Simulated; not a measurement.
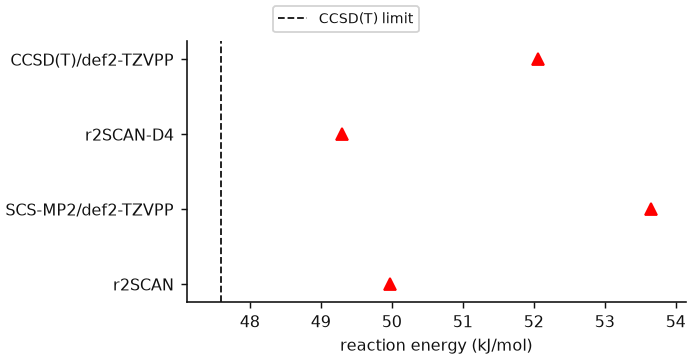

Electronic reaction energy of CdSiH₃OBr ([SiH3][O][Cd][Br]) + SbNH₄ ([NH2][SbH2]) → SiSbNH₆ ([SiH3][NH][SbH2]) + CdHOBr ([OH][Cd][Br]) (SMILES in brackets) at several levels (functionals in def2-TZVPP unless a basis is named), isolated molecules at PBE0-D4 triple-zeta geometries, minima by their frequencies, no zero-point or thermal terms. The line is frozen-core CCSD(T) at the basis limit (MP2 extrapolated from triple and quadruple zeta, plus CCSD(T) less MP2 in a smaller set). No dispersion term is added to r2SCAN. The distance of CCSD(T)/def2-TZVPP and SCS-MP2/def2-TZVPP to the limit includes basis error. Core potentials past Kr. The limit lies 4.5 kJ/mol from CCSD(T)/def2-TZVPP, so the line itself is uncertain by a part of that.

Question: What range do the values span, the line included?

Answer: From 47.6 kJ/mol (CCSD(T) limit) to 53.7 kJ/mol (SCS-MP2/def2-TZVPP).

Question: Give the values.

Answer:
| level | kJ/mol | less CCSD(T) limit |
| --- | --- | --- |
| CCSD(T)/def2-TZVPP | 52.1 | 4.5 |
| r2SCAN-D4 | 49.3 | 1.7 |
| SCS-MP2/def2-TZVPP | 53.7 | 6.1 |
| r2SCAN | 50.0 | 2.4 |
| CCSD(T) limit | 47.6 | 0.0 |

Note: no scalar relativity up to krypton; outer-core shells are correlated without core-valence functions, which makes the correlated values less sure; spin-orbit coupling is left out, and with Sb it can shift these values; one conformer of each flexible molecule.
